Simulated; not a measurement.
# Transmission: Rh chain with two Mg atoms in line

The transmission of a Rh chain with two Mg atoms in line, at zero bias (PBE). The grey steps count the channels that the perfect lead has open at each energy, the most that could pass. Where they leave the plot they lie above its upper end. The atoms stand where they were built, without relaxation. Both spins are treated alike.

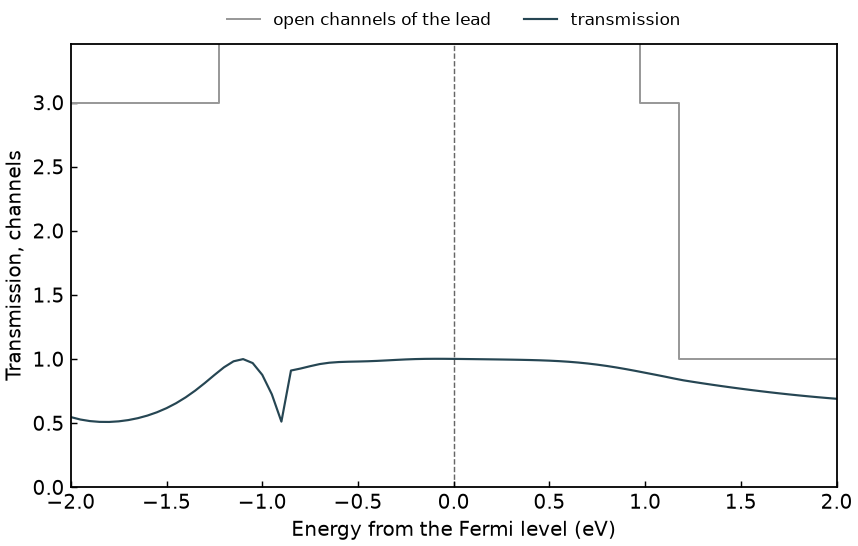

At the Fermi level the lead offers four channels for each spin, of which 1.00 get through. That makes a conductance of 1.00 G₀ (G₀ = 2e²/h). The leads are straight, evenly spaced chains, which a free chain of such atoms needn't be.

Unless a measurement is named, the values are calculated.

Run time: 37 min on 2 threads of Arm Neoverse V1, shared host (SCF and transmission, PBE, MgRh7, 16 atoms, k-mesh 1×1×2, cutoff 420 eV).
